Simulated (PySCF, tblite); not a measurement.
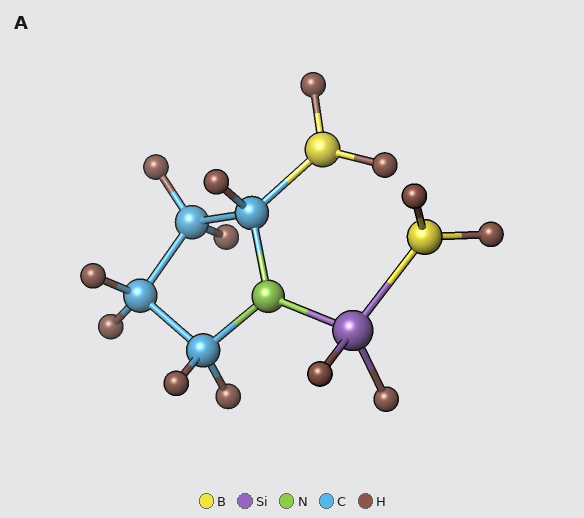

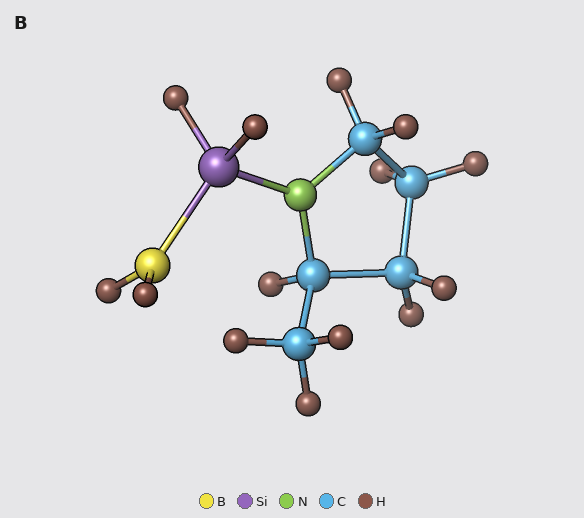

Two related species, optimised with GFN2-xTB; properties computed with PySCF 2.14.0. Both: charge 0, singlet.

What are A and B?

Answer. A is C4H13B2NSi (B[SiH2]N1CCC[C@@H]1B), B is C5H14BNSi (B[SiH2]N1CCC[C@H]1C).

Compare them. With PBE0/pcSseg-1: dipole moment (D), HOMO–LUMO gap (eV), HOMO energy (Kohn–Sham orbital) (eV), shielding of Si (ppm), Hirshfeld charge of Si (e), IAO charge of Si (e). With GFN2-xTB: mean Si–B length (Å), mean Si–H length (Å), mean Si–N length (Å).

```csv
quantity,A,B
dipole moment (D),2.71,1.99
HOMO–LUMO gap (eV),3.97,3.80
HOMO energy (Kohn–Sham orbital) (eV),−5.90,−5.91
shielding of Si (ppm),405.1,411.6
Hirshfeld charge of Si (e),0.28,0.28
IAO charge of Si (e),0.74,0.74
mean Si–B length (Å),1.956,1.957
mean Si–H length (Å),1.487,1.485
mean Si–N length (Å),1.727,1.723
```

Each is one conformer, and GFN2-xTB frequency runs at these geometries show minima.

The geometry is semi-empirical. Around B, Si such bond lengths and angles can be off by a tenth of an ångström or more and by several degrees, and values that hang on the shape move with them.

Wall time of the runs with 21 to 22 atoms in the input: PBE0/pcSseg-1 NMR shielding in PySCF (2 runs), 82 to 90 s each. They ran on one thread of Arm Neoverse N1. The times give a sense of scale. The hosts were shared, so the times are rough.
